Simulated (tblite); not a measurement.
**Geometry relaxation of C8H11FO (part 1 of 2)**

The run: geometry relaxation of C8H11FO. Method and program: GFN2-xTB geometry optimisation, gas phase (tblite 0.8.0).

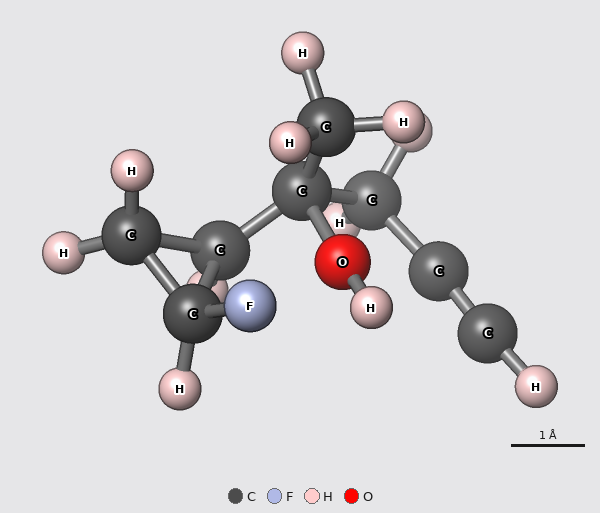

The input geometry (ball-and-stick view, seen at a tilt).

### Input file
```
{"job": {"kind": "relax", "xc": "GFN2-xTB", "basis": "xTB"}, "charge": 0, "multiplicity": 1}
C     -2.358600    -1.585900     1.168100
C     -1.841800    -0.494500     1.265000
C     -1.099900     0.762300     1.324000
C     -0.210900     0.617900     0.122800
C     -0.744000     0.968900    -1.163700
C      1.061200     0.073700     0.358000
C      2.200500     0.124000    -0.706200
C      1.562600    -1.148700    -0.567900
F      0.728900    -1.577500    -1.512900
H     -2.893600    -2.529800     1.106400
H     -1.818600     1.610700     1.176600
H     -0.577400     0.895500     2.265700
H     -0.245200     0.505100    -2.007600
H     -1.817200     0.793000    -1.236800
H     -0.612100     2.088400    -1.254300
H      1.375900    -0.049700     1.427700
H      2.000400     0.714500    -1.590000
H      3.185300     0.243600    -0.252000
H      1.947000    -1.965800     0.051700
O     -0.605200    -0.716300    -0.313000
H     -0.894900    -1.595300    -0.629300
```

The first line tells a small driver script what to run in tblite; the rest is the geometry in Å.

Run on 1 CPU thread, shared host.

Command:
```bash
OMP_NUM_THREADS=1 python <driver script> task.json out
```

### What the program printed
```
step      E/eV     max force
  0    -848.24473    7.379
  1    -850.02390    4.477
  2    -850.84449    3.436
  3    -851.49146    6.085
  4    -852.03976    5.286
  5    -852.66624    2.192
  6    -853.23952    2.559
  7    -853.52744    2.022
  8    -853.87276    1.750
  9    -854.11506    1.197
 10    -854.31102    1.610
 11    -854.44680    1.123
 12    -854.59701    1.233
 13    -854.69743    0.742
 14    -854.77605    0.602
 15    -854.81512    0.824
 16    -854.89437    0.900
 17    -854.94744    0.670
 18    -855.00142    0.433
 19    -855.05139    0.512
 20    -855.10540    0.679
 21    -855.14783    0.538
 22    -855.18128    0.530
 23    -855.20755    0.604
 24    -855.23152    0.522
 25    -855.25307    0.606
 26    -855.27000    0.276
 27    -855.27807    0.221
 28    -855.28273    0.170
 29    -855.28655    0.176
 30    -855.29050    0.201
 31    -855.29486    0.197
 32    -855.29999    0.230
 33    -855.30468    0.230
 34    -855.30902    0.141
 35    -855.31223    0.129
 36    -855.31497    0.134
 37    -855.31735    0.138
 38    -855.32001    0.154
 39    -855.32275    0.130
 40    -855.32531    0.163
 41    -855.32734    0.130
 42    -855.32920    0.118
 43    -855.33096    0.098
 44    -855.33251    0.090
 45    -855.33388    0.102
 46    -855.33541    0.098
 47    -855.33739    0.120
 48    -855.33999    0.130
 49    -855.34324    0.154
 50    -855.34714    0.199
 51    -855.35183    0.212
 52    -855.35773    0.182
 53    -855.36481    0.230
 54    -855.37264    0.256
 55    -855.38035    0.241
 56    -855.38883    0.205
 57    -855.39708    0.325
 58    -855.40902    0.257
 59    -855.42000    0.207
 60    -855.42939    0.171
 61    -855.43478    0.175
 62    -855.44462    0.232
 63    -855.44995    0.307
 64    -855.45634    0.441
 65    -855.46200    0.185
 66    -855.46718    0.125
 67    -855.47196    0.133
 68    -855.47657    0.139
 69    -855.48148    0.134
 70    -855.48647    0.150
 71    -855.49040    0.139
 72    -855.49318    0.145
 73    -855.49616    0.137
 74    -855.50074    0.114
 75    -855.50493    0.131
 76    -855.50840    0.127
 77    -855.51046    0.099
 78    -855.51219    0.136
 79    -855.51418    0.105
 80    -855.51632    0.197
 81    -855.51883    0.149
 82    -855.52151    0.120
 83    -855.52358    0.071
 84    -855.52482    0.085
 85    -855.52646    0.094
 86    -855.52777    0.086
 87    -855.52908    0.069
 88    -855.53006    0.081
 89    -855.53095    0.093
 90    -855.53187    0.106
 91    -855.53298    0.101
 92    -855.53439    0.085
 93    -855.53651    0.112
 94    -855.53850    0.110
 95    -855.54146    0.129
 96    -855.54495    0.198
 97    -855.54879    0.278
 98    -855.55224    0.165
 99    -855.55446    0.548
100    -855.55801    0.165
101    -855.56047    0.124
102    -855.56268    0.208
103    -855.56496    0.162
104    -855.56734    0.132
105    -855.56960    0.144
106    -855.57190    0.212
107    -855.57404    0.135
108    -855.57612    0.106
109    -855.57715    0.081
110    -855.57837    0.123
111    -855.57959    0.129
112    -855.58087    0.108
113    -855.58200    0.089
114    -855.58303    0.062
115    -855.58396    0.066
116    -855.58491    0.077
117    -855.58579    0.052
118    -855.58651    0.063
119    -855.58712    0.054
120    -855.58780    0.051
121    -855.58841    0.039
122    -855.58885    0.034
123    -855.58917    0.039
124    -855.58947    0.046
125    -855.58977    0.042
126    -855.59008    0.035
127    -855.59033    0.033
128    -855.59057    0.034
129    -855.59077    0.045
130    -855.59091    0.042
131    -855.59102    0.044
132    -855.59115    0.031
133    -855.59131    0.027
134    -855.59147    0.028
135    -855.59160    0.029
136    -855.59171    0.029
137    -855.59183    0.034
138    -855.59198    0.030
139    -855.59213    0.028
140    -855.59226    0.022
141    -855.59236    0.022
142    -855.59245    0.020
143    -855.59252    0.016
144    -855.59257    0.016
145    -855.59260    0.014
146    -855.59262    0.010
147    -855.59265    0.011
148    -855.59267    0.010
149    -855.59270    0.010
150    -855.59272    0.010
151    -855.59274    0.010
```

### Trajectory as extended XYZ (Å, eV, eV/Å), 11 of the 152 frames kept, from step=0 to step=151
```
21
Properties=species:S:1:pos:R:3:forces:R:3 step=0 energy=-848.24473
C    -2.3586   -1.5859    1.1681   -1.2600  -0.2080   1.1730
C    -1.8418   -0.4945    1.2650   -1.4170  -1.2380   1.2860
C    -1.0999    0.7623    1.3240   -1.4370   1.3220   0.3970
C    -0.2109    0.6179    0.1228   -2.7600  -3.5580  -0.5120
C    -0.7440    0.9689   -1.1637   -0.1370   6.3490  -2.5730
C     1.0612    0.0737    0.3580    7.3660  -0.3900   0.1840
C     2.2005    0.1240   -0.7062    0.9010   2.0390   1.3840
C     1.5626   -1.1487   -0.5679    0.0810  -0.3130   2.6090
F     0.7289   -1.5775   -1.5129    2.2050  -1.6840  -2.5230
H    -2.8936   -2.5298    1.1064    0.5910   1.1840   0.1660
H    -1.8186    1.6107    1.1766    0.4970  -0.4600   0.2900
H    -0.5774    0.8955    2.2657    0.0530   0.0030   0.1220
H    -0.2452    0.5051   -2.0076    0.0420   0.2110   0.0400
H    -1.8172    0.7930   -1.2368    0.1600   0.0260   0.1370
H    -0.6121    2.0884   -1.2543   -0.2650   0.1900  -0.8740
H     1.3759   -0.0497    1.4277   -0.0530   0.3090  -1.0830
H     2.0004    0.7145   -1.5900    0.1330  -0.1070   0.1050
H     3.1853    0.2436   -0.2520   -0.0440   0.0060  -0.5710
H     1.9470   -1.9658    0.0517    0.2110   0.1110  -0.6500
O    -0.6052   -0.7163   -0.3130   -4.5350  -5.1200   0.2950
H    -0.8949   -1.5953   -0.6293   -0.3340   1.3290   0.5990
21
Properties=species:S:1:pos:R:3:forces:R:3 step=15 energy=-854.81512
C    -2.6805   -1.4615    1.6413   -0.0300  -0.0400   0.0190
C    -2.0879   -0.4197    1.6557   -0.0620  -0.1640  -0.0140
C    -1.1817    0.6533    1.2772   -0.3670  -0.2160   0.3030
C    -0.4764    0.1543   -0.0206    0.2010  -0.3750  -0.0740
C    -0.7681    1.0821   -1.2048    0.1340  -0.1980   0.1300
C     1.0400   -0.0734    0.2434   -0.0460  -0.1430  -0.1190
C     2.2308    0.2181   -0.6559   -0.1090   0.2360   0.1130
C     1.7429   -1.1754   -0.5054    0.1350   0.0130  -0.1370
F     1.1605   -1.6879   -1.6400    0.1690  -0.1290  -0.0750
H    -3.1353   -2.4012    1.5175   -0.2070   0.1780   0.4140
H    -1.7648    1.5559    1.0927    0.0970   0.0790  -0.0960
H    -0.4909    0.8429    2.1046    0.0610   0.0530  -0.2200
H    -0.2626    0.6973   -2.0893    0.0680   0.1610  -0.0270
H    -1.8395    1.0490   -1.4136    0.1500   0.1770   0.1470
H    -0.4317    2.0860   -0.9775   -0.0450   0.1640  -0.1490
H     1.2961   -0.0488    1.3028   -0.1060  -0.0830  -0.2080
H     2.1087    0.6727   -1.6303   -0.1650   0.0060   0.1420
H     3.1679    0.4723   -0.1840   -0.0660   0.1230   0.0620
H     2.2918   -1.9658   -0.0202    0.1200  -0.0250   0.1350
O    -1.0419   -1.1200   -0.3421    0.5780   0.4380  -0.3920
H    -0.5351   -1.3960   -1.1194   -0.5100  -0.2570   0.0470
21
Properties=species:S:1:pos:R:3:forces:R:3 step=30 energy=-855.29050
C    -2.8640   -1.4127    1.9394   -0.0190   0.0340   0.0790
C    -2.1032   -0.5469    1.6235    0.0350   0.0510  -0.0510
C    -1.1976    0.4776    1.1460   -0.0530  -0.0380   0.0330
C    -0.4665    0.0246   -0.1556    0.0150  -0.0520   0.0560
C    -0.6568    1.1288   -1.2021    0.0160  -0.0210  -0.0050
C     1.0157   -0.2309    0.1893   -0.0520   0.0170   0.0300
C     2.1768    0.3067   -0.6080   -0.0200  -0.0050  -0.0300
C     1.9315   -1.1632   -0.5473   -0.0530  -0.0030  -0.0440
F     1.5002   -1.7759   -1.6907   -0.0040   0.0490  -0.0280
H    -3.5343   -2.1550    2.2450   -0.0490  -0.0790   0.0490
H    -1.7773    1.3812    0.9384   -0.0050  -0.0500   0.0510
H    -0.4720    0.7104    1.9309   -0.0910   0.0470  -0.0450
H    -0.1988    0.8872   -2.1546    0.1430  -0.1210  -0.0740
H    -1.7214    1.2414   -1.3806   -0.1110   0.0310  -0.0040
H    -0.2558    2.0659   -0.8377    0.0970   0.1530   0.0080
H     1.1930   -0.2810    1.2575   -0.0180   0.0280   0.0120
H     1.9627    0.7729   -1.5562   -0.0040   0.0510   0.0040
H     3.0205    0.7370   -0.0926    0.0350  -0.0610   0.0190
H     2.5798   -1.8322    0.0066   -0.0200  -0.0050  -0.0700
O    -1.1055   -1.1560   -0.6008    0.1320   0.0070   0.0170
H    -0.6842   -1.4458   -1.4183    0.0230  -0.0310  -0.0080
21
Properties=species:S:1:pos:R:3:forces:R:3 step=45 energy=-855.33388
C    -2.8961   -1.4091    2.0420    0.0400   0.0390   0.0140
C    -2.1297   -0.5914    1.6243    0.0190   0.0170  -0.0200
C    -1.2488    0.4459    1.1234    0.0060   0.0570   0.0260
C    -0.4617    0.0212   -0.1508   -0.0170  -0.0240   0.0040
C    -0.6015    1.1158   -1.2188   -0.0130  -0.0180   0.0060
C     1.0194   -0.2246    0.2053   -0.0210  -0.0050  -0.0050
C     2.1789    0.3344   -0.5845    0.0010  -0.0410   0.0110
C     1.9041   -1.1329   -0.5994   -0.0010   0.0290   0.0180
F     1.4308   -1.6739   -1.7659    0.0570   0.0820   0.0210
H    -3.5614   -2.1286    2.4130    0.0050  -0.0390  -0.0020
H    -1.8638    1.3169    0.8892   -0.0400   0.0210  -0.0130
H    -0.5609    0.7321    1.9208    0.0460   0.0410   0.0090
H    -0.1270    0.7983   -2.1460   -0.0130   0.0460  -0.0090
H    -1.6574    1.2788   -1.4233   -0.0060  -0.0250  -0.0160
H    -0.1594    2.0496   -0.8798    0.0230  -0.0150  -0.0140
H     1.2001   -0.3038    1.2716   -0.0500  -0.0450  -0.0180
H     1.9703    0.8707   -1.4978    0.0260  -0.0200   0.0610
H     3.0451    0.7001   -0.0530   -0.0280  -0.0420  -0.0080
H     2.5522   -1.8477   -0.1062   -0.0070   0.0220  -0.0530
O    -1.0687   -1.1665   -0.6133   -0.0030  -0.0430  -0.0020
H    -0.6218   -1.4513   -1.4188   -0.0230  -0.0360  -0.0090
21
Properties=species:S:1:pos:R:3:forces:R:3 step=60 energy=-855.42939
C    -2.7136   -1.3233    2.2540    0.0520  -0.0300  -0.0460
C    -2.0222   -0.5088    1.7141   -0.0530   0.0280   0.1180
C    -1.2935    0.5345    1.0187    0.0020  -0.0570  -0.0570
C    -0.5023   -0.0289   -0.1959    0.0550   0.0030  -0.0190
C    -0.5454    1.0183   -1.3142   -0.0580   0.0930   0.0290
C     0.9437   -0.3637    0.2073    0.0040  -0.0010   0.0680
C     2.1735    0.3544   -0.3026   -0.1080   0.0080   0.0670
C     1.8784   -1.0361   -0.7538   -0.0410   0.0540   0.0140
F     1.4641   -1.1879   -2.0483   -0.0030  -0.0590  -0.1510
H    -3.3029   -2.0755    2.6915    0.0930   0.0770   0.0270
H    -2.0370    1.2455    0.6447    0.0430  -0.0080   0.0610
H    -0.6209    1.0638    1.6982   -0.0030  -0.0560  -0.0120
H    -0.0541    0.6646   -2.2197   -0.0130   0.0610   0.0930
H    -1.5809    1.2523   -1.5503   -0.0370  -0.1250  -0.1040
H    -0.0803    1.9374   -0.9590    0.0500  -0.0470  -0.1170
H     0.9942   -0.7565    1.2165    0.0390   0.0140   0.0270
H     2.0460    1.1276   -1.0441   -0.0500  -0.0130   0.0090
H     3.0035    0.5476    0.3618   -0.0700  -0.1510   0.0390
H     2.4702   -1.8980   -0.4777    0.0670   0.0300   0.0960
O    -1.1586   -1.2281   -0.5698   -0.0290   0.1430  -0.0470
H    -0.7193   -1.6051   -1.3391    0.0590   0.0360  -0.0960
```

Cost: the GFN2-xTB geometry optimisation behind this (21 atoms in its input) took 2.2 s of wall time on one thread of Arm Neoverse V1. The machine was shared with other jobs.
